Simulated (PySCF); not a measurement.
**Si₂H₆: geometry relaxation**

Si₂H₆, computed with RKS PBE0-D4/def2-TZVP, density fitting (PySCF 2.14.0).

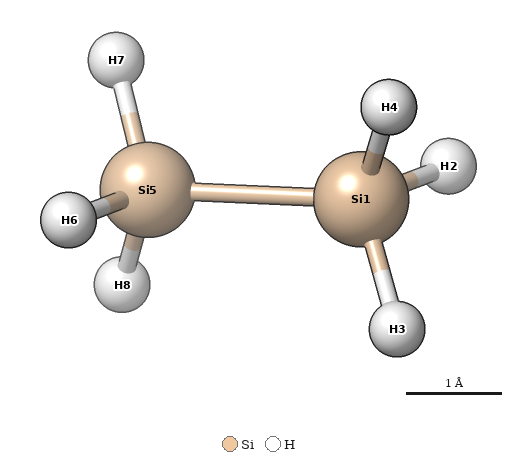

The input geometry (ball-and-stick view, seen at a tilt; atoms are numbered from 1 in the order of the input). Bond lengths as drawn: H–Si 1.48 to 1.50 Å and Si–Si 2.34 Å.

**The input**
```python
import json, numpy as np
from pyscf import gto, scf, dft, mp, cc
EV, BOHR = 27.211386245988, 0.529177210903
mol = gto.M(atom="""
Si -1.235023 -0.220382 0.114181
H -0.974522 -1.222344 -0.970201
H -2.239496 0.732187 -0.425907
H -1.831536 -0.975841 1.246111
Si 0.729160 0.877722 0.761421
H 0.383028 1.816394 1.862603
H 1.725192 -0.106110 1.254694
H 1.287762 1.646332 -0.378072
""", basis="def2-tzvp", charge=0, spin=0, max_memory=8670, verbose=0)
def mean_field(mol, dm=None):
    mf = dft.RKS(mol, xc="pbe0").density_fit()
    mf.conv_tol = 1e-9; mf.grids.level = 4
    mf.kernel(dm0=dm)
    if not mf.converged: mf = mf.newton().run(mf.mo_coeff, mf.mo_occ)
    assert mf.converged
    return mf
def d4(mol):
    from pyscf.dispersion.dftd4 import DFTD4Dispersion
    real = gto.M(atom=[(mol.atom_pure_symbol(i), mol.atom_coord(i)) for i in range(8)], unit='B', charge=mol.charge, spin=None, basis='def2-svp', verbose=0)
    r = DFTD4Dispersion(real, xc="pbe0", atm=True).get_dispersion(grad=True); return r["energy"], r["gradient"]
def energy_and_gradient(mol, dm=None):
    mf = mean_field(mol, dm); e, g = d4(mol)
    return mf, (mf.e_tot + e) * EV, (mf.nuc_grad_method().kernel()[:8] + g) * EV / BOHR
out = {}
# rational-function steps on a BFGS-updated Hessian; the first Hessian (eV/A^2) comes from GFN2-xTB
H = np.load("h0.npy"); x = mol.atom_coords(unit="A").ravel(); dm = old = None; trust = 0.2; steps = []
for it in range(90):
    mol.set_geom_(x.reshape(-1, 3), unit="A"); mf, e, g = energy_and_gradient(mol, dm); g = g.ravel(); dm = mf.make_rdm1()
    print(f"relax step {it + 1}: E = {e:.6f} eV, largest force component {abs(g).max():.4f} eV/A", flush=True); steps.append([e, x.reshape(-1, 3).tolist(), (-g).reshape(-1, 3).tolist()])
    if abs(g).max() < 0.008: out['converged'] = True; break
    if old is not None:
        s, z = x - old[0], g - old[1]
        if s @ z > 1e-8: H = H + np.outer(z, z) / (s @ z) - np.outer(H @ s, H @ s) / (s @ H @ s)
        trust = max(0.03, trust / 2) if e > old[2] + 1e-4 else min(0.35, trust * 1.3)
    w, V = np.linalg.eigh(H); w = np.maximum(abs(w), 0.08); f = V.T @ g; M = np.diag(np.append(w, 0.0)); M[-1, :-1] = M[:-1, -1] = f
    dx = V @ (-f / (w - np.linalg.eigvalsh(M)[0])); big = np.linalg.norm(dx.reshape(-1, 3), axis=1).max(); dx *= min(1, trust / big)
    old = (x, g, e); x = x + dx
out.update(energy=e, forces=steps[-1][2], positions=steps[-1][1], steps=steps)
out['s2'] = mf.spin_square()[0]; out['nelec'] = mol.nelec
print(f"Total energy {out['energy']:.6f} eV, <S^2> {out['s2']:.4f}")
json.dump(out, open("out.json", "w"), default=float)
```

Command:
```bash
OMP_NUM_THREADS=4 python run.py
```

**Log**
```
relax step 1: E = -15846.331211 eV, largest force component 0.3105 eV/A
relax step 2: E = -15846.341413 eV, largest force component 0.0905 eV/A
relax step 3: E = -15846.341983 eV, largest force component 0.0119 eV/A
relax step 4: E = -15846.342015 eV, largest force component 0.0021 eV/A
```

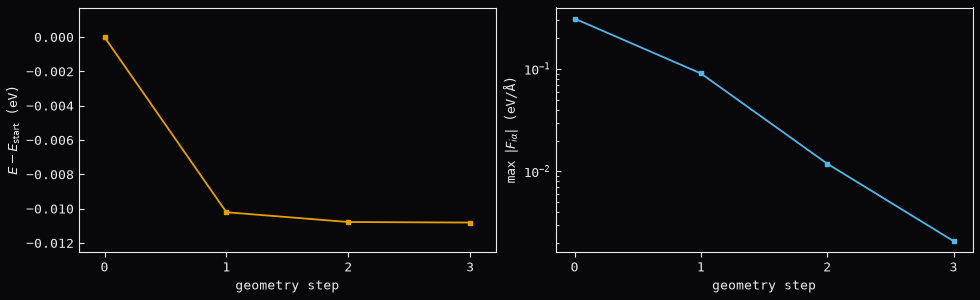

Progress of the relaxation, step by step (the first geometry is step 0 here and step 1 in the log).

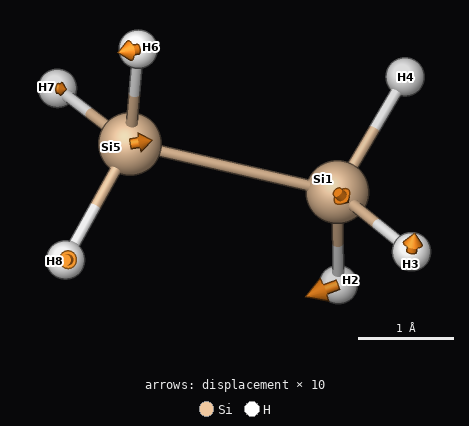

The starting structure with the displacements as orange arrows, magnified 10 times (ball-and-stick view, seen at a tilt). The two geometries are laid on each other by the best rigid fit. The largest move after the best rigid fit is that of H2, 0.038 Å. Largest moves by element: H 0.038 Å, Si 0.025 Å. Among the contacts that change: Si1–H2 1.499 → 1.488 Å. Among the angles that change: Si1–Si5–H6 107.8° → 110.2°, H2–Si1–H3 106.4° → 108.6°. After 3 geometry steps the energy has fallen by 0.011 eV. The largest force component goes from 0.31 to 0.0021 eV/Å. (Atoms are counted from 1 in the order of the input.)

```
Total energy -15846.342015 eV, <S^2> 0.0000
```

**Trajectory as extended XYZ (Å, eV, eV/Å), 4 frames, from step=1 to step=4**
```
8
Properties=species:S:1:pos:R:3:forces:R:3 step=1 energy=-15846.33121
Si   -1.2350   -0.2204    0.1142    0.0183  -0.3018  -0.3105
H    -0.9745   -1.2223   -0.9702    0.0616   0.1374   0.1181
H    -2.2395    0.7322   -0.4259   -0.0118   0.0848   0.0733
H    -1.8315   -0.9758    1.2461   -0.0090   0.0688   0.0915
Si    0.7292    0.8777    0.7614   -0.2536  -0.0292   0.0550
H     0.3830    1.8164    1.8626    0.0760   0.0263   0.0038
H     1.7252   -0.1061    1.2547    0.0584  -0.0001  -0.0064
H     1.2878    1.6463   -0.3781    0.0600   0.0136  -0.0248
8
Properties=species:S:1:pos:R:3:forces:R:3 step=2 energy=-15846.34141
Si   -1.2421   -0.2421    0.0946   -0.0396   0.0804   0.0905
H    -0.9441   -1.2198   -0.9820    0.0058  -0.0309  -0.0345
H    -2.2414    0.7424   -0.4055    0.0165  -0.0302  -0.0096
H    -1.8334   -0.9626    1.2559    0.0092  -0.0093  -0.0329
Si    0.7024    0.8719    0.7637    0.0454  -0.0061  -0.0219
H     0.3991    1.8263    1.8629   -0.0165   0.0046   0.0081
H     1.7182   -0.1010    1.2498   -0.0106  -0.0014  -0.0014
H     1.2859    1.6328   -0.3746   -0.0102  -0.0072   0.0018
8
Properties=species:S:1:pos:R:3:forces:R:3 step=3 energy=-15846.34198
Si   -1.2428   -0.2376    0.0996    0.0119  -0.0059  -0.0102
H    -0.9377   -1.2137   -0.9815   -0.0037   0.0068   0.0065
H    -2.2439    0.7383   -0.4079   -0.0041   0.0028  -0.0027
H    -1.8343   -0.9707    1.2505   -0.0026  -0.0055   0.0040
Si    0.7043    0.8735    0.7650    0.0002   0.0046   0.0037
H     0.3974    1.8297    1.8627    0.0031   0.0009  -0.0012
H     1.7161   -0.1018    1.2529   -0.0021  -0.0017   0.0006
H     1.2855    1.6302   -0.3765   -0.0027  -0.0020  -0.0006
8
Properties=species:S:1:pos:R:3:forces:R:3 step=4 energy=-15846.34202
Si   -1.2425   -0.2372    0.1000   -0.0010  -0.0012  -0.0015
H    -0.9380   -1.2109   -0.9827    0.0019   0.0015  -0.0002
H    -2.2451    0.7383   -0.4062   -0.0007   0.0003   0.0012
H    -1.8333   -0.9740    1.2493   -0.0008  -0.0004   0.0010
Si    0.7044    0.8741    0.7657   -0.0021   0.0006   0.0004
H     0.3998    1.8333    1.8614    0.0010  -0.0002  -0.0016
H     1.7139   -0.1027    1.2552    0.0007   0.0004   0.0002
H     1.2854    1.6271   -0.3782    0.0009  -0.0011   0.0006
```

**Summary**

```csv
quantity,value
outcome,converged
total energy,−15846.3420 eV
largest force (length of the vector) at the end,0.002 eV/Å
hardware,"4 threads of Intel Xeon @ 2.50GHz, 180 GiB of memory available, shared host"
wall time,39 s (CPU time 2.1 min)
peak memory,1.1 GiB
```
